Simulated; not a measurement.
# Run report: MgFe$_{3}$O, single-point calculation

The run: single-point calculation of MgFe$_{3}$O (P-62m, 5 atoms in the cell). Method and program: DFT PBE, scalar-relativistic, plane waves, PAW, spin-polarised.

The structure was made by a generator, so it may or may not be a known phase. Figures and captions count atoms from 1; the log counts them from 0 in places.

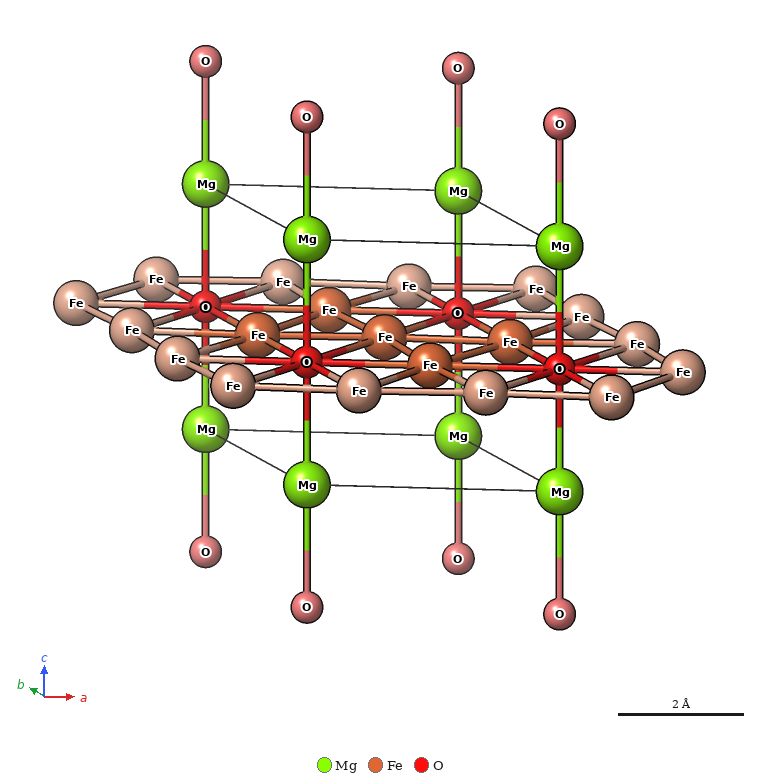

*The structure (ball-and-stick view of the cell of the calculation, seen slightly off an axis; neighbours outside the cell are drawn fainter). An atom can appear more than once, as a periodic image.*

Near neighbours in the periodic cell (some may lie outside the picture): Mg has 2 O at 2.03 Å; Fe has 4 Fe at 2.05 Å and 2 O at 1.99 to 2.09 Å; O has 6 Fe at 1.99 to 2.09 Å and 2 Mg at 2.03 Å.

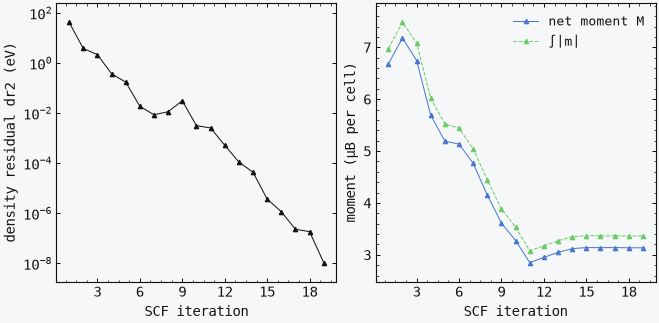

*Convergence of the self-consistent field: density residual dr2 and magnetic moment against the SCF iteration.*

The residual comes down, with one marked jump up, by a factor of about 2.5, at step 9. The net moment goes from 6.7 to 3.1 μB per cell.

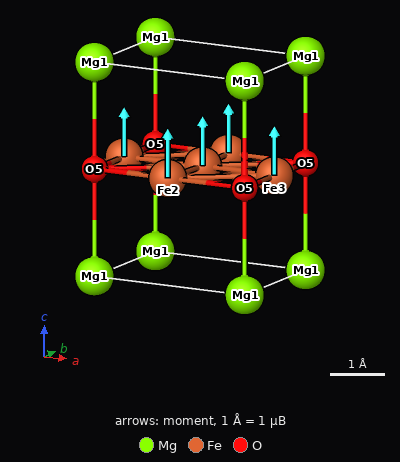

*Magnetic moments of the sites as teal arrows (ball-and-stick view of the cell of the calculation, seen slightly off an axis; atoms are numbered from 1 in the order of the input); small moments hardly show. The run is collinear, so the axis drawn is arbitrary.*

Site moments: all 3 Fe atoms (0.99 μB). They are counted near the atoms and needn't add up to the moment of the cell.

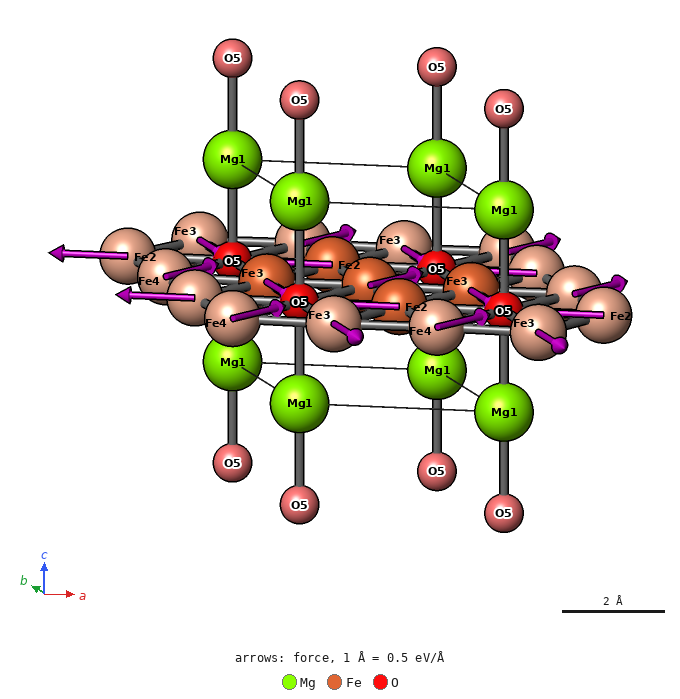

*Forces on the atoms as pink arrows (ball-and-stick view of the cell of the calculation, seen slightly off an axis; neighbours outside the cell are drawn fainter; atoms are numbered from 1 in the order of the input).*

The largest act on all 3 Fe atoms (0.80 eV/Å). The geometry is not a stationary point of this energy.

The input and output of the run follow.

### The input
```yaml
crystal:
  lattice:
    - [4.0870101, 0.0, 0.0]
    - [-2.04350505, 3.53945457, 0.0]
    - [0.0, 0.0, 4.05798599]
  atoms:
    - { symbol: Mg, position: [0.0, 0.0, 0.0] }
    - { symbol: Fe, position: [0.4875341, 0.0, 0.5], spin: 4.0 }
    - { symbol: Fe, position: [0.0, 0.4875341, 0.5], spin: 4.0 }
    - { symbol: Fe, position: [0.5124659, 0.5124659, 0.5], spin: 4.0 }
    - { symbol: O, position: [0.0, 0.0, 0.5] }
basis:
  ecutwfc: 420
kpoints:
  mp_grid: { grid: [6, 6, 4] }
hamiltonian:
  xc: pbe
scf:
  occupations: { method: gaussian, width: 0.1 }
  lower_state_search: "off"
output:
  forces: true
  stress: true
  eigenvalues: true
  populations: true
magnetization:
  spin_polarized: true
```

Command:
```bash
dft run input.yaml --threads 1 --pin off --max-ram 2560MiB --backend cpu --events-out ev --progress --plain --runs-dir out
```

### Log
```
Engine: dft, x86_64-unknown-linux-gnu
Pseudopotentials: kind: paw
Pseudopotential: Mg, paw, valence charge 10, recommended cutoff 420 eV (normal), Mg.paw
Pseudopotential: Fe, paw, valence charge 16, recommended cutoff 420 eV (normal), Fe.paw
Pseudopotential: O, paw, valence charge 6, recommended cutoff 420 eV (normal), O.paw
Functional definition: PBE
  parameter kappa = 0.804
  parameter beta = 0.06672455060314922
  exchange = pbe_x(kappa = kappa, mu = beta*pi^2/3)
  correlation = pbe_c(beta = beta)
Crystal: 5 atoms, lattice volume = 58.702 Å³
Basis set: ecut = 420 eV, 1165 PW (Γ), exchange–correlation on 60×60×60 points (8 copies of the dense FFT grid, shifted against one another)
Bands: 46, of which v1, the nominal top of the filled ones, is band 32 counted from 1 (31 counted from 0)
Symmetry: 12 space group operations
Space group: P-62m (ITA 189), of the structure as read, at distance tolerance 3.9e-5 Å
Magnetic group: BNS 189.221 (UNI 1451), of the structure as read, at distance tolerance 3.9e-5 Å
k-points: 21 of 144 (time reversal used)
Non-local potential: Mg, projectors of the file, l = 0: 3, l = 1: 2, l = 2: 1
Non-local potential: Fe, projectors of the file, l = 0: 3, l = 1: 2, l = 2: 3, l = 3: 1
Non-local potential: O, projectors of the file, l = 0: 2, l = 1: 2, l = 2: 1
PAW form: soft (Blöchl's): semilocal exchange-correlation on the pseudo side does not see the compensation charge
PAW one-centre angular grid: Mg, 110 points (default); XC on 64 Gauss nodes
PAW one-centre angular grid: Fe, 590 points (default); XC on 64 Gauss nodes
PAW one-centre angular grid: O, 110 points (default); XC on 64 Gauss nodes
Initial density: superposition of atomic densities (chi_scale 0.1, normalization cell, long waves kept (reshape's long-wave potential 0.03 eV rms))
Starting moments: Σ|m| = 12 μB on 3 of 5 sites
Initial wavefunctions: pseudopotential atomic-orbital guess
Functional: x = pbe(κ = 0.804, μ = 0.2195149727645171), c = pbe(β = 0.06672455060314922)
SCF iter   1: F=—  HF=-15930.591168 eV  |F-HF|=—  |Δ(HF+E_count)|=         —  Δρ=2.29e-1 (↑8.20e-2 ↓2.29e-1)  dr2=4.19e1  dr2_m=7.96e0  M=6.680 μB ∫|m|=6.977 μB  β_m=0.30  ethr=3.10e-3  ⟨swp⟩=6.7  Hψ=7416  notcnv=0  defer=13
preconditioner: auto → Kerker (q_TF=auto, 2.768 Å⁻¹)  [metal: Δε(μ)=0.022 eV  Ē_g=11.499 eV  σ=0.100 eV  W_gap=0.12  n_scr=20 (ndim 8)  ℏωp=27.4 eV  f_vac=0.000  D(μ)=2.63/eV (n_scr^D=20)]
spin=Collinear: Kerker preconditioning applied to the charge; magnetization (m = ρ↑ − ρ↓) channel mixes plain (no charge-response kernel on spin).
SCF iter   2: F=—  HF=-15924.997072 eV  |F-HF|=—  |Δ(HF+E_count)|=    5.59e0  Δρ=1.21e-1 (↑1.11e-1 ↓1.21e-1)  dr2=3.81e0  dr2_m=6.65e0  M=7.180 μB ∫|m|=7.480 μB  β_m=0.30  ethr=3.10e-3  ⟨swp⟩=3.3  Hψ=4167  notcnv=0  defer=203
Mixer restart at iter 2: flushing history
spin-set hold released at iteration 2 (the charge has settled, or the pull on large starting moments outlasts its swing): the magnetisation degrees of freedom join the quasi-Newton model from the next iteration; the mixer history was flushed
SCF iter   3: F=—  HF=-15925.225502 eV  |F-HF|=—  |Δ(HF+E_count)|=   2.28e-1  Δρ=9.47e-2 (↑9.33e-2 ↓9.47e-2)  dr2=2.16e0  dr2_m=4.41e0  M=6.744 μB ∫|m|=7.082 μB  β_m=0.55  ethr=3.10e-3  ⟨swp⟩=2.0  Hψ=2649  notcnv=0  defer=195
SCF iter   4: F=—  HF=-15925.813064 eV  |F-HF|=—  |Δ(HF+E_count)|=   5.88e-1  Δρ=2.24e-2 (↑9.65e-3 ↓2.24e-2)  dr2=3.71e-1  dr2_m=1.00e-1  M=5.687 μB ∫|m|=6.015 μB  β_m=0.60  ethr=3.10e-3  ⟨swp⟩=3.0  Hψ=3213  notcnv=0  defer=195
SCF iter   5: F=—  HF=-15925.795181 eV  |F-HF|=—  |Δ(HF+E_count)|=   1.79e-2  Δρ=2.03e-2 (↑2.03e-2 ↓5.92e-3)  dr2=1.73e-1  dr2_m=5.67e-2  M=5.193 μB ∫|m|=5.525 μB  β_m=0.59  ethr=5.79e-4  ⟨swp⟩=2.3  Hψ=2885  notcnv=0  defer=217
SCF iter   6: F=—  HF=-15925.779404 eV  |F-HF|=—  |Δ(HF+E_count)|=   1.58e-2  Δρ=8.21e-3 (↑8.21e-3 ↓5.08e-3)  dr2=1.86e-2  dr2_m=1.85e-2  M=5.134 μB ∫|m|=5.440 μB  β_m=0.79  ethr=2.71e-4  ⟨swp⟩=2.1  Hψ=2680  notcnv=0  defer=217
SCF iter   7: F=—  HF=-15925.788317 eV  |F-HF|=—  |Δ(HF+E_count)|=   8.91e-3  Δρ=8.57e-3 (↑8.57e-3 ↓5.03e-3)  dr2=8.58e-3  dr2_m=2.30e-2  M=4.762 μB ∫|m|=5.047 μB  β_m=0.90  ethr=2.90e-5  ⟨swp⟩=2.0  Hψ=2699  notcnv=0  defer=217
SCF iter   8: F=—  HF=-15925.809886 eV  |F-HF|=—  |Δ(HF+E_count)|=   2.16e-2  Δρ=8.60e-3 (↑8.60e-3 ↓6.26e-3)  dr2=1.14e-2  dr2_m=2.72e-2  M=4.153 μB ∫|m|=4.439 μB  β_m=0.74  ethr=1.34e-5  ⟨swp⟩=2.2  Hψ=3166  notcnv=0  defer=217
SCF iter   9: F=—  HF=-15925.831432 eV  |F-HF|=—  |Δ(HF+E_count)|=   2.15e-2  Δρ=7.82e-3 (↑7.82e-3 ↓2.76e-3)  dr2=3.12e-2  dr2_m=1.30e-2  M=3.610 μB ∫|m|=3.885 μB  β_m=0.29  ethr=1.34e-5  ⟨swp⟩=2.1  Hψ=2909  notcnv=0  defer=217
SCF iter  10: F=—  HF=-15925.831902 eV  |F-HF|=—  |Δ(HF+E_count)|=   4.70e-4  Δρ=3.00e-3 (↑1.14e-3 ↓3.00e-3)  dr2=3.14e-3  dr2_m=1.38e-3  M=3.275 μB ∫|m|=3.528 μB  β_m=0.75  ethr=1.34e-5  ⟨swp⟩=2.2  Hψ=3213  notcnv=0  defer=218
SCF iter  11: F=—  HF=-15925.831729 eV  |F-HF|=—  |Δ(HF+E_count)|=   1.74e-4  Δρ=2.69e-3 (↑1.04e-3 ↓2.69e-3)  dr2=2.56e-3  dr2_m=1.42e-3  M=2.851 μB ∫|m|=3.082 μB  β_m=0.88  ethr=4.90e-6  ⟨swp⟩=2.3  Hψ=3265  notcnv=0  defer=218
SCF iter  12: F=—  HF=-15925.832045 eV  |F-HF|=—  |Δ(HF+E_count)|=   3.16e-4  Δρ=1.54e-3 (↑8.40e-4 ↓1.54e-3)  dr2=5.20e-4  dr2_m=3.32e-4  M=2.952 μB ∫|m|=3.172 μB  β_m=0.78  ethr=3.99e-6  ⟨swp⟩=2.0  Hψ=2511  notcnv=0  defer=218
SCF iter  13: F=—  HF=-15925.832241 eV  |F-HF|=—  |Δ(HF+E_count)|=   1.96e-4  Δρ=6.53e-4 (↑4.05e-4 ↓6.53e-4)  dr2=1.11e-4  dr2_m=7.22e-5  M=3.048 μB ∫|m|=3.273 μB  β_m=0.89  ethr=8.12e-7  ⟨swp⟩=2.5  Hψ=3123  notcnv=0  defer=218
SCF iter  14: F=—  HF=-15925.832311 eV  |F-HF|=—  |Δ(HF+E_count)|=   7.02e-5  Δρ=2.50e-4 (↑1.99e-4 ↓2.50e-4)  dr2=4.35e-5  dr2_m=1.20e-5  M=3.120 μB ∫|m|=3.347 μB  β_m=0.94  ethr=1.73e-7  ⟨swp⟩=2.2  Hψ=2977  notcnv=0  defer=218
SCF iter  15: F=—  HF=-15925.832261 eV  |F-HF|=—  |Δ(HF+E_count)|=   5.05e-5  Δρ=6.23e-5 (↑6.23e-5 ↓5.16e-5)  dr2=3.68e-6  dr2_m=4.56e-7  M=3.141 μB ∫|m|=3.369 μB  β_m=0.94  ethr=6.79e-8  ⟨swp⟩=2.3  Hψ=2813  notcnv=0  defer=218
SCF iter  16: F=—  HF=-15925.832260 eV  |F-HF|=—  |Δ(HF+E_count)|=   4.07e-7  Δρ=3.38e-5 (↑3.38e-5 ↓2.38e-5)  dr2=1.15e-6  dr2_m=1.01e-7  M=3.139 μB ∫|m|=3.367 μB  β_m=0.97  ethr=5.75e-9  ⟨swp⟩=2.1  Hψ=2312  notcnv=0  defer=218
SCF iter  17: F=—  HF=-15925.832260 eV  |F-HF|=—  |Δ(HF+E_count)|=   1.67e-7  Δρ=1.08e-5 (↑1.08e-5 ↓1.07e-5)  dr2=2.30e-7  dr2_m=2.53e-8  M=3.140 μB ∫|m|=3.367 μB  β_m=0.98  ethr=1.80e-9  ⟨swp⟩=2.0  Hψ=2319  notcnv=0  defer=218
SCF iter  18: F=—  HF=-15925.832260 eV  |F-HF|=—  |Δ(HF+E_count)|=   5.08e-8  Δρ=1.24e-5 (↑1.24e-5 ↓9.15e-6)  dr2=1.84e-7  dr2_m=4.28e-9  M=3.137 μB ∫|m|=3.365 μB  β_m=0.83  ethr=1.56e-10  ⟨swp⟩=11.2  Hψ=9668  notcnv=0
SCF iter  19: F=-15925.832260 eV  HF=-15925.832260 eV  |F-HF|=5.31e-9  |Δ(HF+E_count)|=   3.46e-8  Δρ=2.08e-6 (↑2.08e-6 ↓2.04e-6)  dr2=1.07e-8  dr2_m=5.12e-10  M=3.136 μB ∫|m|=3.364 μB  ethr=1.56e-10  ⟨swp⟩=2.7  Hψ=5864  notcnv=0
SCF 1 converged in 19 iterations: F = -15925.832260 eV  dr2 = 1.07e-8
  greatest PAW one-centre occupation: 1.003 electrons in one spin orbital (limit 2), on the Fe atom at site 3 (counted from 0), in its partial waves of l = 1
SCF converged after 19 iterations
Magnetization: 3.1365 μB (33.5682 up, 30.4318 down)
Absolute magnetization: 3.3652 μB (∫|ρ↑−ρ↓|, with the PAW one-centre terms)
Spin contamination: 0.0596 ħ² per cell (⟨S²⟩ above its minimum at these occupations)
Per-site moments (μB) at R_I (Å): [(-0.006483307411470849, 0.8369596104374999), (0.9863509870517475, 0.8219296759561261), (0.9863509870517478, 0.8219296759561261), (0.986350987051748, 0.8219296759561261), (0.01088860863814843, 0.8219296759561261)]
Free energy (F): -15925.832260 eV
Harris-Foulkes:  -15925.832260 eV  (|F-HF|=5.31e-9)
Internal energy: -15925.801673 eV  (E = F + TS)
E sigma→0 (E₀):  -15925.816967 eV
Entropy (-TS):   -0.030587 eV (-6.117 meV/atom)
Fermi energy:    14.671713 eV
--- Per-component energies (eV) ---
  E_band       = -1108.660288
  E_kinetic    = 1340.915212
  E_local      = -10806.057376  (includes V_loc(G=0)·N_el)
  E_nonlocal   = 808.328254
  E_hartree    = 4560.495748
  E_xc         = -461.963878
  E_vxc        = -594.676644  (∫ρ·V_xc dr)
  E_paw        = -4559.312110  (= ΣΔE_a)
  E_vpaw       = -978.165483  (= ΣTr[D̂ρ^β])
  E_aug_tail   = 0.004616  (compensation charges beyond the density's cutoff)
  E_ewald      = -6808.212140
  E_smearing   = -0.030587  (= −TS)
  E_closure    = 0.000000  (closes the sum)
  Σ components = -15925.832260   (vs F -15925.832260, Δ=0.00e0)
--- Forces (eV/Å), atoms counted from 1 ---
  atom   1  Mg    -0.00000000    -0.00000000    -0.00000000
  atom   2  Fe    -0.80147450     0.00000000     0.00000000
  atom   3  Fe     0.40073725    -0.69409728    -0.00000000
  atom   4  Fe     0.40073725     0.69409728    -0.00000000
  atom   5  O     -0.00000000     0.00000000    -0.00000000
  max |Σ_I F_I| component: 2.91e-16 eV/Å
--- Stress (GPa, compression-positive) ---
       58.887467      -0.000000      -0.000000
       -0.000000      58.887467      -0.000000
       -0.000000      -0.000000       7.470179
  P = ⅓ Tr σ = 41.7484 GPa (417.484 kbar)
--- Band table (eV; the first three rows and the last of 42) ---
  k-point 0 ↑: bands = ["-73.4146", "-72.9938", "-72.9938", "-61.4737", "-40.7340", "-39.8969", "-39.8969", "-39.1422", "-38.8579", "-38.8579", "-38.8320", "-38.6746", "-38.6746", "-28.2379", "-28.2294", "-28.2294", "-7.5666", "7.1609", "7.1609", "7.3013", "7.3997", "9.3355", "9.6149", "9.6149", "9.7766", "11.3187", "11.3187", "12.9890", "13.6075", "13.6075", "14.0541", "14.0541", "14.6927", "15.0669", "15.0669", "16.9961", "17.8041", "18.5780", "20.7198", "21.1416", "21.1416", "22.7129", "22.7129", "26.6835", "27.2371", "27.2371"]
  k-point 1 ↑: bands = ["-73.4146", "-72.9938", "-72.9938", "-61.4737", "-40.7340", "-39.8969", "-39.8969", "-39.1425", "-38.8581", "-38.8581", "-38.8320", "-38.6745", "-38.6745", "-28.2403", "-28.2294", "-28.2294", "-7.5190", "6.7782", "7.1747", "7.1747", "7.5187", "9.6218", "9.6218", "9.6959", "10.1952", "11.2197", "11.2197", "12.9607", "13.7308", "13.7308", "14.1378", "14.1378", "14.6658", "15.0625", "15.0625", "15.4886", "17.0149", "19.0707", "21.6633", "21.6633", "22.0434", "22.0434", "23.2422", "26.1514", "26.1514", "26.8169"]
  k-point 2 ↑: bands = ["-73.4145", "-72.9938", "-72.9938", "-61.4737", "-40.7339", "-39.8968", "-39.8968", "-39.1428", "-38.8583", "-38.8583", "-38.8319", "-38.6745", "-38.6745", "-28.2428", "-28.2294", "-28.2294", "-7.4708", "6.4291", "7.1889", "7.1889", "7.5627", "9.6185", "9.6285", "9.6285", "11.1233", "11.1233", "11.7464", "12.4425", "13.6067", "13.8123", "13.8123", "14.2884", "14.2884", "14.7149", "15.0580", "15.0580", "17.0277", "19.6864", "21.3692", "21.3692", "22.4043", "22.4043", "25.0120", "25.0120", "25.4514", "26.1611"]
  k-point 20 ↓: bands = ["-71.9945", "-71.9945", "-71.7794", "-61.4809", "-38.9227", "-38.9227", "-38.3536", "-37.9171", "-37.8570", "-37.8570", "-37.7796", "-37.7796", "-37.6304", "-28.2470", "-28.2398", "-28.2398", "-6.9976", "5.6457", "5.6457", "6.3399", "11.2521", "11.3255", "11.3255", "11.3782", "11.3782", "13.4428", "13.4428", "13.7636", "14.0154", "14.0154", "14.4596", "14.4596", "15.0837", "15.3897", "15.9005", "16.3966", "16.3966", "18.1028", "18.3075", "18.3075", "19.8978", "25.9684", "25.9684", "27.4931", "27.4931", "28.4871"]
--- Löwdin populations: 5 sites ---
  site symbol       q [e]    m [muB]
     0     Mg      8.7640    -0.0269
     1     Fe     15.8672     1.0629
     2     Fe     15.8672     1.0629
     3     Fe     15.8672     1.0629
     4      O      6.9144     0.0439
  spilling = 0.011251 (of n_electrons = 64.000000)
```

### File populations.tsv
```
# site	symbol	l	j	q_up	q_dn
# orbitals = lowdin
# n_electrons = 64.000000
# spilling = 0.011251
0	Mg	0_2S	-	0.998682	0.998578
0	Mg	0_3S	-	0.369977	0.396948
0	Mg	1_2P	-	2.999934	2.999930
1	Fe	0_3S	-	0.986457	0.986396
1	Fe	0_4S	-	0.386744	0.385911
1	Fe	1_3P	-	2.994477	2.993493
1	Fe	2_3D	-	4.097350	3.036348
2	Fe	0_3S	-	0.986457	0.986396
2	Fe	0_4S	-	0.386744	0.385911
2	Fe	1_3P	-	2.994477	2.993493
2	Fe	2_3D	-	4.097350	3.036348
3	Fe	0_3S	-	0.986457	0.986396
3	Fe	0_4S	-	0.386744	0.385911
3	Fe	1_3P	-	2.994477	2.993493
3	Fe	2_3D	-	4.097350	3.036348
4	O	0_2S	-	0.952247	0.894769
4	O	1_2P	-	2.526904	2.540439
```

### Summary

```json
{"quantity": "outcome", "value": "converged"}
{"quantity": "space group (tolerance 0.01 Å)", "value": "P-62m (189)"}
{"quantity": "electrons treated", "value": "64"}
{"quantity": "free energy", "value": "−15925.8323 eV"}
{"quantity": "Fermi energy", "value": "14.672 eV"}
{"quantity": "gap on the k-point mesh", "value": "none (metallic)"}
{"quantity": "net moment of the cell", "value": "3.14 μB"}
{"quantity": "integrated absolute moment", "value": "3.37 μB"}
{"quantity": "pressure", "value": "41.75 GPa"}
{"quantity": "largest force (length of the vector)", "value": "0.801 eV/Å"}
{"quantity": "hardware", "value": "1 thread of AMD EPYC (Zen 3), 189 GiB of memory available, shared host"}
{"quantity": "wall time", "value": "46 s"}
{"quantity": "peak memory", "value": "0.39 GiB"}
```
